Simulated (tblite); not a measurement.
## Polarizability calculation of RuO₄ (charge −2)

- system: RuO₄, charge −2, multiplicity 3
- method: GFN1-xTB, U-SCC (tblite 0.8.0)

The geometry comes from this level: GFN2-xTB.

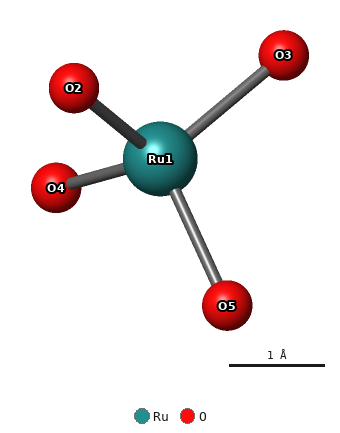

*The structure as given in the input (ball-and-stick view, seen at a tilt; atoms are numbered from 1 in the order of the input). Sticks mark near contacts.*

**Input file (xtb_job.py)**
```python
import json
import numpy as np
from tblite.interface import Calculator
from tblite.library import ffi
from tblite.interface import symbols_to_numbers

symbols = list(map(str, np.loadtxt("geom.xyz", skiprows=2, usecols=0, dtype=str, ndmin=1)))
numbers = np.array(symbols_to_numbers(symbols))
positions = np.loadtxt("geom.xyz", skiprows=2, usecols=(1, 2, 3), ndmin=2) / 0.5291772

def dipole(field):
    calc = Calculator("GFN1-xTB", numbers, positions, charge=-2, uhf=2)
    calc.set("verbosity", 0)
    calc.set("accuracy", 0.01)
    calc.add("spin-polarization", 1.0)
    calc.add("electric-field", ffi.new("double[3]", list(field)))
    return calc.singlepoint()

F = 0.001  # field step, atomic units
result = dipole([0.0, 0.0, 0.0])
alpha = np.array([(dipole(F * v).get('dipole') - dipole(-F * v).get('dipole')) / (2 * F) for v in np.eye(3)])
print(f"E = {result.get('energy'):.8f} Eh")
print("polarizability tensor (bohr^3)")
for row in alpha:
    print("".join(f"{v:12.4f}" for v in row))
w = np.linalg.eigvalsh((alpha + alpha.T) / 2)
print("principal values", np.round(w, 3), " isotropic %.3f" % w.mean())
out = {k: np.asarray(result.get(k)).tolist() for k in ("energy", "gradient", "charges", "dipole", "orbital-energies", "orbital-occupations")}
out.update(symbols=symbols, positions=(positions * 0.529177210903).tolist(), alpha=alpha.tolist())
json.dump(out, open("results.json", "w"))
```

**File geom.xyz**
```
5
start geometry
Ru     0.001480    -0.004960     0.007950
O      0.008630    -0.016500     1.783530
O      1.670520     0.015000    -0.609560
O     -0.841460     1.453130    -0.574630
O     -0.839160    -1.446680    -0.607290
```

Machine: 1 thread of Intel Xeon @ 2.70GHz, 189 GiB of memory available, shared host.

Command:
```bash
python xtb_job.py
```

**Output**
```
E = -22.32270857 Eh
polarizability tensor (bohr^3)
     37.5802      0.0227     -0.0488
      0.0226     37.6366     -0.0186
     -0.0488     -0.0186     37.6406
principal values [37.552 37.622 37.684]  isotropic 37.619
```

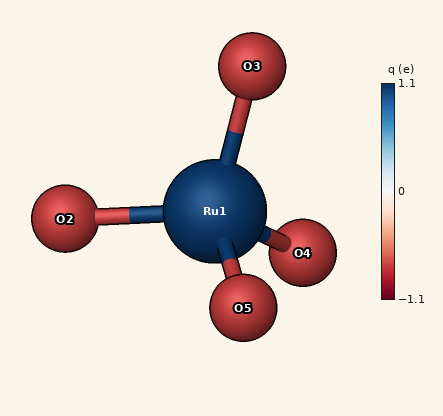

*Mulliken charges, as the colour of each atom (ball-and-stick view, seen at a tilt; atoms are numbered from 1 in the order of the input).*

By element: Ru +1.05 and O −0.76 e.

**Key numbers**

| quantity | value |
| --- | --- |
| outcome | converged |
| total energy | −22.322709 hartree |
| basis functions | 25 |
| largest force | 0.969 eV/Å |
| peak memory | 0.068 GiB |

The tblite run behind this (5 atoms in its input) took 0.27 s of wall time on one thread of Intel Xeon at 2.7 GHz. The machine was shared with other jobs, which can slow a run.
